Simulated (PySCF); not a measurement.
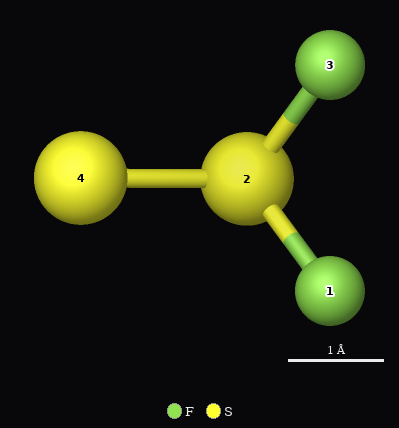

Fig. 1: The structure as given in the input (ball-and-stick view, seen on its broad side; atoms are numbered from 1 in the order of the input).

## Single-point calculation of S₂F₂

S₂F₂ (Thio-thionyl fluoride), SMILES FS(F)=S, computed with CISD/aug-cc-pVDZ-DK, RHF, sfX2C (PySCF 2.14.0).

The geometry comes from this level: GFN2-xTB.

Input file (job.py):
```python
from pyscf import gto, scf, ci

mol = gto.M(
    atom=[
    ('F', (0.766610, 0.341640, 1.237090)),
    ('S', (-0.514710, -0.073220, 0.231030)),
    ('F', (0.333030, -1.428520, -0.291570)),
    ('S', (-0.584940, 1.160090, -1.176550)),
],
    max_memory=1860,
    spin=0,
    verbose=3,
    basis='aug-cc-pvdz-dk',
)

mf = scf.RHF(mol)
mf = mf.sfx2c1e()
mf.kernel()

cisd = ci.CISD(mf, frozen=12)
cisd.kernel()
etot = cisd.e_tot
print('Final energy', etot)
mf.analyze()
```

Launched with:
```bash
OMP_NUM_THREADS=1 python job.py
```

Log:
```
converged SCF energy = -996.217269154714
E(RCISD) = -996.8393164850053  E_corr = -0.6220473302908851
Final energy -996.8393164850053
**** MO energy ****
MO #1   energy= -92.5352454607795  occ= 2
MO #2   energy= -92.2880477834024  occ= 2
MO #3   energy= -26.3834633313796  occ= 2
MO #4   energy= -26.3832107424755  occ= 2
MO #5   energy= -9.26933016632292  occ= 2
MO #6   energy= -9.05297622721751  occ= 2
MO #7   energy= -6.89992255658853  occ= 2
MO #8   energy= -6.89979949222114  occ= 2
MO #9   energy= -6.89680079535593  occ= 2
MO #10  energy= -6.68522810149456  occ= 2
MO #11  energy= -6.68125087312624  occ= 2
MO #12  energy= -6.68049759509482  occ= 2
MO #13  energy= -1.66101024787294  occ= 2
MO #14  energy= -1.61840304195104  occ= 2
MO #15  energy= -1.15500976292944  occ= 2
MO #16  energy= -0.909228758472596 occ= 2
MO #17  energy= -0.761962145212394 occ= 2
MO #18  energy= -0.747274622498865 occ= 2
MO #19  energy= -0.725302992193209 occ= 2
MO #20  energy= -0.689336906269818 occ= 2
MO #21  energy= -0.655709684361829 occ= 2
MO #22  energy= -0.652178882698466 occ= 2
MO #23  energy= -0.53279124671216  occ= 2
MO #24  energy= -0.431719656008547 occ= 2
MO #25  energy= -0.409805089085252 occ= 2
MO #26  energy= 0.0220523055636264 occ= 0
MO #27  energy= 0.0598945238464772 occ= 0
MO #28  energy= 0.068398211920023  occ= 0
MO #29  energy= 0.086514136734829  occ= 0
MO #30  energy= 0.105283517808295  occ= 0
MO #31  energy= 0.113866018270505  occ= 0
MO #32  energy= 0.12638659602033   occ= 0
MO #33  energy= 0.146656243696587  occ= 0
MO #34  energy= 0.155565235889687  occ= 0
MO #35  energy= 0.167697340821107  occ= 0
MO #36  energy= 0.228877290190456  occ= 0
MO #37  energy= 0.245475949228872  occ= 0
MO #38  energy= 0.263145653877277  occ= 0
MO #39  energy= 0.303822350144376  occ= 0
MO #40  energy= 0.311091206014874  occ= 0
MO #41  energy= 0.321146028000686  occ= 0
MO #42  energy= 0.35020501614245   occ= 0
MO #43  energy= 0.350254993230829  occ= 0
MO #44  energy= 0.375946721612029  occ= 0
MO #45  energy= 0.38870405653445   occ= 0
MO #46  energy= 0.430334559124784  occ= 0
MO #47  energy= 0.436788740687573  occ= 0
MO #48  energy= 0.460668376038296  occ= 0
MO #49  energy= 0.488459664684759  occ= 0
MO #50  energy= 0.512752457943919  occ= 0
MO #51  energy= 0.608002995648365  occ= 0
MO #52  energy= 0.611072390902688  occ= 0
MO #53  energy= 0.622823630678291  occ= 0
MO #54  energy= 0.644493080332316  occ= 0
MO #55  energy= 0.802849258824602  occ= 0
MO #56  energy= 0.853270086699711  occ= 0
MO #57  energy= 0.874584220272299  occ= 0
MO #58  energy= 0.900300453186248  occ= 0
MO #59  energy= 0.920770013197948  occ= 0
MO #60  energy= 0.952248139501735  occ= 0
MO #61  energy= 1.01342296327299   occ= 0
MO #62  energy= 1.03411449508053   occ= 0
MO #63  energy= 1.03555986135218   occ= 0
MO #64  energy= 1.07694639768203   occ= 0
MO #65  energy= 1.08370572020072   occ= 0
MO #66  energy= 1.11764648345615   occ= 0
MO #67  energy= 1.13451212496283   occ= 0
MO #68  energy= 1.16047566365407   occ= 0
MO #69  energy= 1.22273779273174   occ= 0
MO #70  energy= 1.22779531872133   occ= 0
MO #71  energy= 1.31626380697051   occ= 0
MO #72  energy= 1.39453247928456   occ= 0
MO #73  energy= 1.41615641554641   occ= 0
MO #74  energy= 1.44160901138794   occ= 0
MO #75  energy= 1.46363592744225   occ= 0
MO #76  energy= 1.56416692161825   occ= 0
MO #77  energy= 1.57855146193475   occ= 0
MO #78  energy= 1.58961318415863   occ= 0
MO #79  energy= 1.60647833305755   occ= 0
MO #80  energy= 1.6619803187969    occ= 0
MO #81  energy= 1.67922230960567   occ= 0
MO #82  energy= 1.72369722414521   occ= 0
MO #83  energy= 1.77655269628124   occ= 0
MO #84  energy= 1.84114703859786   occ= 0
MO #85  energy= 1.95040995751745   occ= 0
MO #86  energy= 2.10461375154964   occ= 0
MO #87  energy= 2.23038182524379   occ= 0
MO #88  energy= 2.26343020169955   occ= 0
MO #89  energy= 2.99322944409746   occ= 0
MO #90  energy= 3.12589251243661   occ= 0
MO #91  energy= 4.80322653934019   occ= 0
MO #92  energy= 4.84151651278942   occ= 0
MO #93  energy= 4.86564224286579   occ= 0
MO #94  energy= 4.90014484139143   occ= 0
MO #95  energy= 4.94002152835639   occ= 0
MO #96  energy= 4.95625572992714   occ= 0
MO #97  energy= 5.00853861563381   occ= 0
MO #98  energy= 5.02173817495112   occ= 0
MO #99  energy= 5.04835408195372   occ= 0
MO #100 energy= 5.15083183572338   occ= 0
 ** Mulliken atomic charges  **
charge of    0F =     -0.48436
charge of    1S =      1.26341
charge of    2F =     -0.48464
charge of    3S =     -0.29442
Dipole moment(X, Y, Z, Debye): -1.71955,  0.29243,  0.15499
```

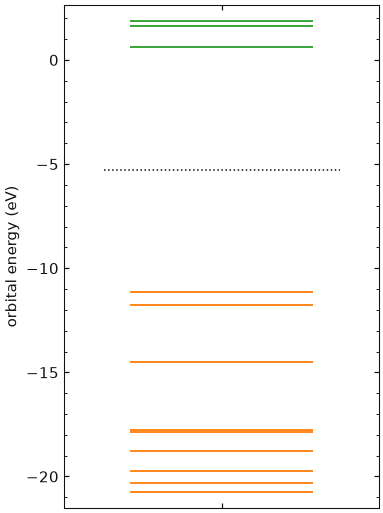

Fig. 2: Orbital energies near the frontier (SCF reference); the dotted line parts filled from empty levels, and levels within 0.02 eV of each other stand side by side. Highest filled −11.15 eV, lowest empty 0.60 eV, 11.75 eV apart.

Summary:

| quantity | value |
| --- | --- |
| outcome | converged |
| total energy | −996.839316 hartree |
| SCF energy | −996.217269 hartree |
| correlation energy | −0.622047 hartree |
| basis functions | 100 |
| HOMO of the SCF reference | −11.15 eV |
| LUMO of the SCF reference | 0.60 eV |
| hardware | 1 thread of Arm Neoverse V2, 24 GiB of memory available, shared host |
| wall time | 17 s |
| peak memory | 0.58 GiB |
